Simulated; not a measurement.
```sh
dft run in.yaml --threads 2 --pin off --events-out ev --progress --plain --max-ram 4352MiB
```

```yaml
crystal:
  periodic: [false, false, false]
  atoms:
    - {symbol: C, position_ang: [1.270338, 0.656748, -0.530713]}
    - {symbol: Si, position_ang: [-0.213840, -0.220817, -0.036047]}
    - {symbol: S, position_ang: [-1.812791, -1.348011, 0.034073]}
    - {symbol: O, position_ang: [-0.002800, 0.452448, 1.790129]}
    - {symbol: H, position_ang: [0.864167, 0.275986, 2.182710]}
    - {symbol: H, position_ang: [-0.686191, -0.039063, 2.277546]}
basis:
  gaussian: {orbitals: def2-TZVPP}
correlation: {method: ccsd_t}
```

What structure does this define?

Formula CH2OSSi. This geometry has C1 symmetry. Coordination: 1 Si T-shaped; 1 O trigonal pyramidal.

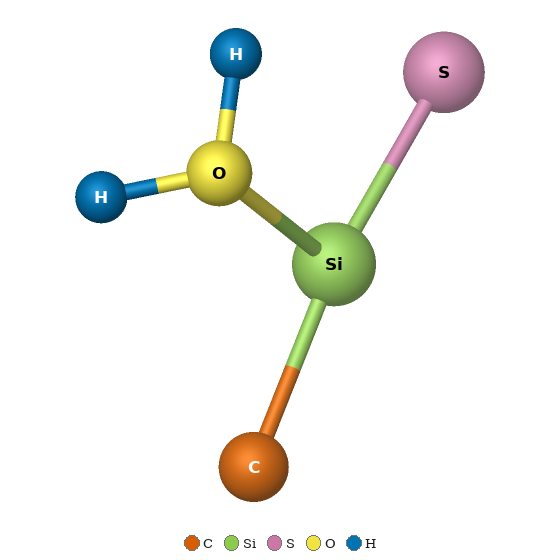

The CCSD(T)/def2-TZVPP run behind this (6 atoms in its input) took 40 s on 2 threads of Arm Neoverse V2. The host was shared with other jobs. The program was a development build.
